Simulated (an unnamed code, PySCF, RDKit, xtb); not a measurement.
# Si2H3O2: from the formula to a structure, part 2 of 2

Given the formula Si2H3O2 (odd number of electrons) and nothing else, which arrangement of the atoms is the most stable in the gas at 298.15 K, and what are its properties?

xtb, the unnamed code and PySCF; isolated molecules. The steps go on from the part before.

### Step 12. The ranking

Energies in kcal/mol from c522a; G adds the thermal terms to the CCSD(T)/def2-SVP + MP2/def2-TZVPP - MP2/def2-SVP energy. The columns left of the relaxed level are at the tight-binding geometries.

```csv
label,SMILES,spin,GFN2-xTB,HF/STO-3G,r2SCAN-D4/def2-SVP,B3LYP-D3(BJ)/def2-SVP,HF/def2-SVP,MP2/def2-SVP,CCSD(T)/def2-SVP + MP2/def2-TZVPP - MP2/def2-SVP,G,share at equilibrium,T1
c522a,[O]1[SiH][O][SiH2]1 ‡,doublet,0.0,0.0,0.0,0.0,0.0,0.0,0.0,0.0,100.0 %,0.016
c135b,O=[Si]O[SiH3],doublet,-0.4,37.9,26.5,24.5,33.2,26.3,28.1,24.3,< 0.1 %,0.024
c135c,O=[Si]O[SiH3],doublet,-0.4,38.7,26.5,24.5,33.2,26.4,28.3,25.3,< 0.1 %,0.024
```

‡ marks the bonded skeleton alone, with all bonds drawn single: no Lewis structure was assigned that passes a check against the bond lengths.

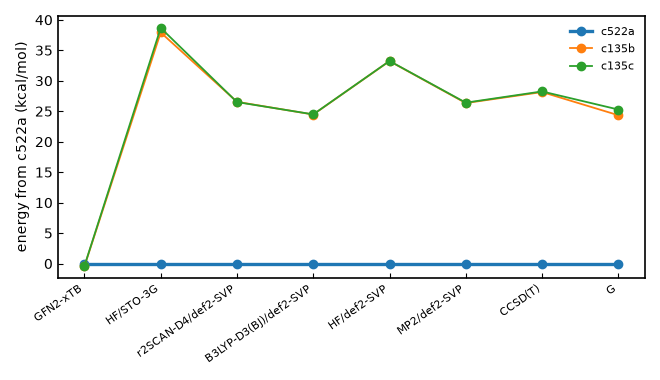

The finalists at each level, measured from c522a.

Lowest found: c522a, `[O]1[SiH][O][SiH2]1` ‡, a doublet of point group Cs. Bond lengths: O1–Si3 1.702 Å, O2–Si3 1.702 Å, O1–Si4 1.713 Å, O2–Si4 1.713 Å, Si3–H5 1.484 Å, Si3–H6 1.483 Å, Si4–H7 1.509 Å. Some angles: O1–Si3–O2 89.4°, Si3–O1–Si4 90.9°, Si3–O2–Si4 90.9°, O1–Si4–O2 88.7°, O1–Si3–H5 113.3°, O1–Si3–H6 114.0°, O2–Si3–H5 113.3°, O2–Si3–H6 114.0°, O1–Si4–H7 112.4°, O2–Si4–H7 112.4°.

```xyz
7

O    -0.8528   -0.6308    2.4147
O     0.5102   -1.4523    0.6251
Si   -0.6458   -0.2127    0.7780
Si    0.2977   -1.8914    2.2672
H    -0.0785    1.1453    0.5867
H    -1.8575   -0.4132   -0.0528
H     1.5351   -1.6392    3.0938
```

‡ marks the bonded skeleton alone, with all bonds drawn single: no Lewis structure was assigned that passes a check against the bond lengths.

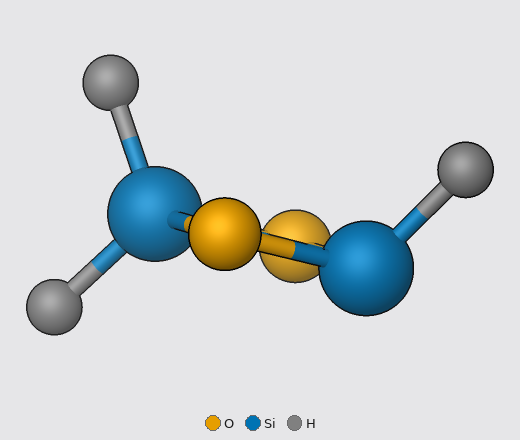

The lowest structure found, seen from a chosen angle (oxygen amber, silicon blue, hydrogen grey).

### Step 13. Density, orbitals and dipole (PBE0/def2-TZVPD)

Contents of input.yaml:

```yaml
crystal:
  periodic: [false, false, false]
  atoms:
    - {symbol: O, position_ang: [-0.852755, -0.630818, 2.414663]}
    - {symbol: O, position_ang: [0.510169, -1.452274, 0.625148]}
    - {symbol: Si, position_ang: [-0.645831, -0.212663, 0.778002]}
    - {symbol: Si, position_ang: [0.297681, -1.891410, 2.267208]}
    - {symbol: H, position_ang: [-0.078522, 1.145269, 0.586736]}
    - {symbol: H, position_ang: [-1.857544, -0.413198, -0.052806]}
    - {symbol: H, position_ang: [1.535134, -1.639194, 3.093843]}
basis:
  gaussian:
    orbitals: def2-TZVPD
magnetization:
  spin_polarized: true
  initial_magnetization: 1
output: {forces: true, orbitals: {seedname: orbitals}}
hamiltonian:
  xc: {name: PBE0}
```

On the command line:

```sh
dft run input.yaml --threads 1 --pin off --max-ram 2610MiB --events-out events.jsonl --progress --plain --runs-dir runs
```

The log of the run, shortened:

```text
Warning: RAYON_NUM_THREADS=1 ignored (pool sized by the plan → 1); use --threads N
Functional definition: PBE0
  name "PBE0"
[...]
1113 factors; their error is unknown
[...]
mean field -19891.84923828 eV, -731.0119763271 hartree, gradient 8.9e-5 eV, S^2 0.752800; 0 other end points of the search recorded, 0 dependent functions left out
[...]
reference -19891.84927608 eV, -731.0119777161 hartree; 24, 23 occupied and 169, 170 virtual orbitals, 1113 factors
[...]
Atom 2 at    -0.645831    -0.212663     0.778002 Å, force     0.513792    -0.884101     0.797081 eV/Å
Atom 3 at     0.297681    -1.891410     2.267208 Å, force    -0.451914     1.052614    -0.827525 eV/Å
Atom 4 at    -0.078522     1.145269     0.586736 Å, force    -0.023740    -0.077563     0.017518 eV/Å
Atom 5 at    -1.857544    -0.413198    -0.052806 Å, force     0.059980    -0.001988     0.046601 eV/Å
Atom 6 at     1.535134    -1.639194     3.093843 Å, force    -0.107620    -0.028881    -0.068632 eV/Å
Dipole moment:    -0.002970     0.047738    -0.024167 e Å
```

Run time: 7.8 s. Hardware: 1 thread of Intel Xeon 6975P-C (Granite Rapids), shared host.

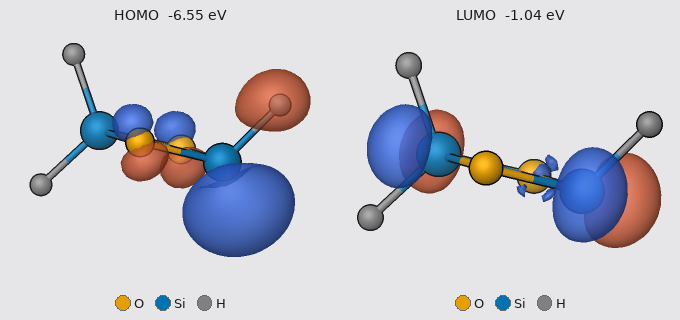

Frontier orbitals of this run (spin up), surfaces at ±0.2 Å^-3/2.

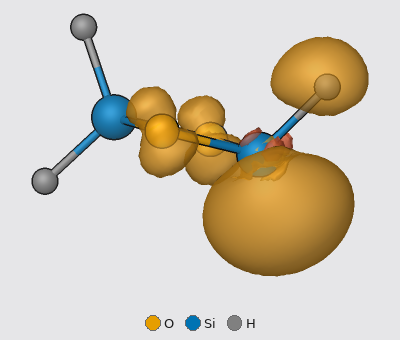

Spin density, surfaces at ±0.03 e/Å³.

### Step 14. Frequencies after a tight-binding relaxation (GFN2-xTB)

Contents of start.xyz:

```xyz
7
c522a
O     -0.852755    -0.630818     2.414663
O      0.510169    -1.452274     0.625148
Si    -0.645831    -0.212663     0.778002
Si     0.297681    -1.891410     2.267208
H     -0.078522     1.145269     0.586736
H     -1.857544    -0.413198    -0.052806
H      1.535134    -1.639194     3.093843
```

On the command line:

```sh
xtb start.xyz --gfn 2 --ohess tight --uhf 1
```

The log of the run, shortened:

```text
[...]
         ::                     SUMMARY                     ::
         :::::::::::::::::::::::::::::::::::::::::::::::::::::
         :: total energy             -13.211814522871 Eh    ::
         :: gradient norm              0.000204096258 Eh/a0 ::
         :: HOMO-LUMO gap              2.559815351745 eV    ::
         ::.................................................::
         :: SCC energy               -13.281261639151 Eh    ::
         :: -> isotropic ES            0.091331449109 Eh    ::
         :: -> anisotropic ES         -0.009973450093 Eh    ::
         :: -> anisotropic XC         -0.005838973648 Eh    ::
         :: -> dispersion             -0.004309262493 Eh    ::
         :: repulsion energy           0.069447116280 Eh    ::
         :: add. restraining           0.000000000000 Eh    ::
         :: total charge              -0.000000000000 e     ::
         :::::::::::::::::::::::::::::::::::::::::::::::::::::
[...]
          | TOTAL ENERGY              -13.211814522873 Eh   |
          | TOTAL ENTHALPY            -13.172996140136 Eh   |
          | TOTAL FREE ENERGY         -13.206823549251 Eh   |
          | GRADIENT NORM               0.000204032881 Eh/α |
[...]
```

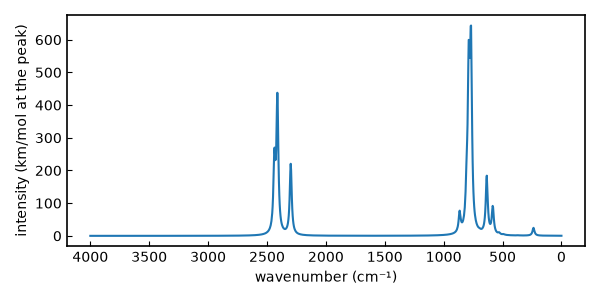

Harmonic infrared spectrum, unscaled, lines broadened by 10 cm⁻¹.

### Step 15. Electronic excitations (TD-CAM-B3LYP/def2-SVPD)

start.xyz: that of step 14 with these lines changed.

```diff
@@ -1,3 +1,3 @@
 7
-c522a
+
 O     -0.852755    -0.630818     2.414663
```

Contents of job.py:

```python
# H3O2Si2
from pyscf import gto, dft, tdscf

mol = gto.M(
    atom='start.xyz',
    verbose=3,
    basis='def2-svpd',
    max_memory=1860,
    spin=1,
)

myscf = dft.UKS(mol)
myscf.xc = 'cam-b3lyp'
myscf = myscf.density_fit(auxbasis='def2-universal-jkfit')
myscf.max_cycle = 100
myscf.grids.level = 2
myscf.kernel()
if not myscf.converged:
    myscf = myscf.newton().run(myscf.mo_coeff, myscf.mo_occ)

e_tot = myscf.e_tot
print('E(%s) = %.9f' % ('CAM-B3LYP', e_tot))

td = tdscf.TDA(myscf)
td.nstates = 5
td.kernel()
td.analyze()
roots = td.e * 27.211386
osc = td.oscillator_strength()
print('state   eV      nm      f')
for i, (w, f) in enumerate(zip(roots, osc), 1):
    print('%3d %9.4f %8.1f %9.5f' % (i, w, 1239.842 / w, f))
```

On the command line:

```sh
OMP_NUM_THREADS=1 python job.py
```

The log of the run:

```text
WARN: HOMO -0.175976515508895 >= LUMO -0.175976515508895

converged SCF energy = -730.991809921729  <S^2> = 0.75288303  2S+1 = 2.002881
E(CAM-B3LYP) = -730.991809922
Excitation energies (eV)
[4.17211749 5.08211721 5.16797416 5.39394181 5.51037772]

** Excitation energies and oscillator strengths **
state   eV      nm      f
  1    4.1721    297.2   0.01848
  2    5.0821    244.0   0.00050
  3    5.1680    239.9   0.00438
  4    5.3939    229.9   0.02748
  5    5.5104    225.0   0.05521
```

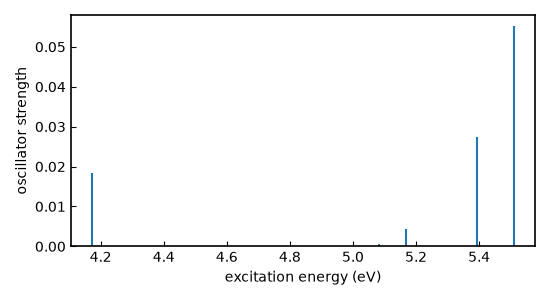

Vertical excitations as sticks.

The roots found:

```csv
excited state,energy (eV),strength
1,4.172,0.0185
2,5.082,0.0005
3,5.168,0.0044
4,5.394,0.0275
5,5.510,0.0552
```

### Step 16. The cation at the same geometry (PBE0/def2-TZVPD)

Contents of input.yaml:

```yaml
crystal:
  periodic: [false, false, false]
  atoms:
    - symbol: O
      position_ang: [-0.852755, -0.630818, 2.414663]
    - symbol: O
      position_ang: [0.510169, -1.452274, 0.625148]
    - symbol: Si
      position_ang: [-0.645831, -0.212663, 0.778002]
    - symbol: Si
      position_ang: [0.297681, -1.891410, 2.267208]
    - symbol: H
      position_ang: [-0.078522, 1.145269, 0.586736]
    - symbol: H
      position_ang: [-1.857544, -0.413198, -0.052806]
    - symbol: H
      position_ang: [1.535134, -1.639194, 3.093843]
basis:
  gaussian: {orbitals: def2-TZVPD}
total_charge: 1
hamiltonian: {xc: {name: PBE0}}
```

On the command line:

```sh
dft run input.yaml --threads 1 --pin off --max-ram 2610MiB --events-out events.jsonl --progress --plain --runs-dir runs
```

The log of the run, shortened:

```text
Warning: RAYON_NUM_THREADS=1 ignored (pool sized by the plan → 1); use --threads N
Functional definition: PBE0
  name "PBE0"
[...]
1113 factors; their error is unknown
[...]
mean field -19883.02977897 eV, -730.6878671757 hartree, gradient 2.1e-5 eV, S^2 0.000000; 0 other end points of the search recorded, 0 dependent functions left out
reference -19883.02981674 eV, -730.6878685636 hartree; 23, 23 occupied and 170, 170 virtual orbitals, 1113 factors
Total energy: -19883.02981674 eV, -730.6878685636 hartree
```

Run time: 3.6 s. Hardware: 1 thread of Intel Xeon 6975P-C (Granite Rapids), shared host.

Difference from the parent: 8.82 eV. Only this spin of the product was run; a higher spin can lie lower.

### Step 17. The anion at the same geometry (PBE0/def2-TZVPD)

Contents of input.yaml:

```yaml
crystal:
  periodic: [false, false, false]
  atoms:
    - {symbol: O, position_ang: [-0.852755, -0.630818, 2.414663]}
    - {symbol: O, position_ang: [0.510169, -1.452274, 0.625148]}
    - {symbol: Si, position_ang: [-0.645831, -0.212663, 0.778002]}
    - {symbol: Si, position_ang: [0.297681, -1.891410, 2.267208]}
    - {symbol: H, position_ang: [-0.078522, 1.145269, 0.586736]}
    - {symbol: H, position_ang: [-1.857544, -0.413198, -0.052806]}
    - {symbol: H, position_ang: [1.535134, -1.639194, 3.093843]}
basis:
  gaussian:
    orbitals: def2-TZVPD
total_charge: -1
hamiltonian:
  xc: {name: PBE0}
scf:
  lower_state_search: "off"
```

On the command line:

```sh
dft run input.yaml --threads 1 --pin off --max-ram 2610MiB --events-out events.jsonl --progress --plain --runs-dir runs
```

The log of the run, shortened:

```text
Warning: RAYON_NUM_THREADS=1 ignored (pool sized by the plan → 1); use --threads N
Functional definition: PBE0
  name "PBE0"
[...]
1113 factors; their error is unknown
[...]
mean field -19892.75282269 eV, -731.0451824417 hartree, gradient 3.4e-6 eV, S^2 0.000000; 0 other end points of the search recorded, 0 dependent functions left out
reference -19892.75286691 eV, -731.0451840666 hartree; 24, 24 occupied and 169, 169 virtual orbitals, 1113 factors
Total energy: -19892.75286691 eV, -731.0451840666 hartree
Checks for a lower state left out: stability, starts, cluster_reference, orbital_swaps, neighbouring_geometries, increment
```

It took 2.2 s on 1 thread of Intel Xeon 6975P-C (Granite Rapids), shared host.

Parent less the species with the added electron: 0.90 eV.

### Step 18. The quartet at the same geometry (PBE0/def2-TZVPD)

input.yaml: that of step 17 with these lines changed.

```diff
@@ -11,8 +11,4 @@
 basis:
-  gaussian:
-    orbitals: def2-TZVPD
-total_charge: -1
-hamiltonian:
-  xc: {name: PBE0}
-scf:
-  lower_state_search: "off"
+  gaussian: {orbitals: def2-TZVPD}
+magnetization: {spin_polarized: true, initial_magnetization: 3}
+hamiltonian: {xc: pbe0}
```

On the command line:

```sh
dft run input.yaml --threads 1 --pin off --max-ram 2610MiB --events-out events.jsonl --progress --plain --runs-dir runs
```

The log of the run, shortened:

```text
Warning: RAYON_NUM_THREADS=1 ignored (pool sized by the plan → 1); use --threads N
Functional definition: PBE0
  name "PBE0"
[...]
1113 factors; their error is unknown
[...]
mean field -19885.36128016 eV, -730.7735482639 hartree, gradient 7.5e-6 eV, S^2 3.759418; 6 other end points of the search recorded, 0 dependent functions left out
reference -19885.36131956 eV, -730.7735497119 hartree; 25, 22 occupied and 168, 171 virtual orbitals, 1113 factors
Total energy: -19885.36131956 eV, -730.7735497119 hartree
```

Run time: 29 s. Hardware: 1 thread of Intel Xeon 6975P-C (Granite Rapids), shared host; peak memory 0.75 GiB.

It lies 6.49 eV above the doublet.

### Step 19. Stability of the SCF solution (PBE0/def2-SVP)

Contents of geometry.xyz:

```xyz
7
H3O2Si2
O     -0.852755    -0.630818     2.414663
O      0.510169    -1.452274     0.625148
Si    -0.645831    -0.212663     0.778002
Si     0.297681    -1.891410     2.267208
H     -0.078522     1.145269     0.586736
H     -1.857544    -0.413198    -0.052806
H      1.535134    -1.639194     3.093843
```

Contents of input.py:

```python
from pyscf import gto, dft

system = gto.M(
    atom='geometry.xyz',
    max_memory=1860,
    verbose=3,
    basis='def2-svp',
    charge=0,
    spin=1,
)

calc0 = dft.UKS(system)
calc0.xc = 'pbe0'
calc0 = calc0.density_fit(auxbasis='def2-universal-jkfit')
calc0.max_cycle = 100
calc0.grids.level = 3
calc0.kernel()
if not calc0.converged:
    calc0 = calc0.newton().run(calc0.mo_coeff, calc0.mo_occ)

etot = calc0.e_tot
print('E(%s) = %.9f' % ('PBE0', etot))
mo_i, mo_e, stable_i, stable_e = calc0.stability(internal=True, external=True, return_status=True)
print('stable: internal', stable_i, 'external', stable_e)
```

On the command line:

```sh
OMP_NUM_THREADS=1 python input.py
```

The log of the run:

```text
WARN: HOMO -0.183905499402756 >= LUMO -0.183905499402756

converged SCF energy = -730.602403866984  <S^2> = 0.75218846  2S+1 = 2.0021873
E(PBE0) = -730.602403867
<class 'pyscf.df.df_jk.DFUKS'> wavefunction is stable in the internal stability analysis
<class 'pyscf.df.df_jk.DFUKS'> wavefunction is stable in the real -> complex stability analysis
<class 'pyscf.df.df_jk.DFUKS'> wavefunction has an UHF/UKS -> GHF/GKS instability
stable: internal True external False
```

The stability test raises a flag; for an open shell a flag towards a general spinor solution can be the free rotation of the spin.

### Step 20. What came out

The summary covers parts 1 to 2.

```
                                                        quantity                                                                    value
                                          lowest structure found                                       [O]1[SiH][O][SiH2]1 ‡, doublet, Cs
                                                   next finalist                        O=[Si]O[SiH3], doublet, 24.4 kcal/mol higher in G
                       share at equilibrium, among the finalists                                                                  100.0 %
                                                          funnel  81 starts, 37 minima at GFN2-xTB, 5 screening runs, 3 relaxed, 3 ranked
harmonic wavenumbers, lowest and highest (B3LYP-D3(BJ)/def2-SVP)                                                        227 and 2272 cm⁻¹
                             rotational constants, same geometry                                              0.3343, 0.1678, 0.1189 cm⁻¹
                                 dipole moment (PBE0/def2-TZVPD)                                                                   0.26 D
            HOMO energy (highest over α and β) (PBE0/def2-TZVPD)                                                                 -6.55 eV
             LUMO energy (lowest over α and β) (PBE0/def2-TZVPD)                                                                 -2.67 eV
                      lowest excitation (TD-CAM-B3LYP/def2-SVPD)                                                      4.17 eV (f = 0.018)
                    strongest of the states computed, same level                                                      5.51 eV (f = 0.055)
              vertical ionisation energy (to the singlet cation)                                                                  8.82 eV
                                      vertical electron affinity                                                                  0.90 eV
                                   vertical quartet less doublet                                                                 +6.49 eV
```

In words: The search ends on `[O]1[SiH][O][SiH2]1` ‡. The margin of 24.4 kcal/mol over the next finalist is beyond the usual error of the last level; it says nothing of structures that weren't ranked. HF/STO-3G, r2SCAN-D4/def2-SVP, B3LYP-D3(BJ)/def2-SVP, HF/def2-SVP and MP2/def2-SVP already put its bonding pattern lowest among the structures in one piece; GFN2-xTB favours the doublet O=[SiH]O[SiH2] (c488a, not a finalist). The stability test raises a flag; for an open shell a flag towards a general spinor solution can be the free rotation of the spin. Lowest found is not proven lowest: the search is finite, and each finalist counts with one conformer. Patterns outside the rules of the enumeration were met only by chance.

‡ marks the bonded skeleton alone, with all bonds drawn single: no Lewis structure was assigned that passes a check against the bond lengths.
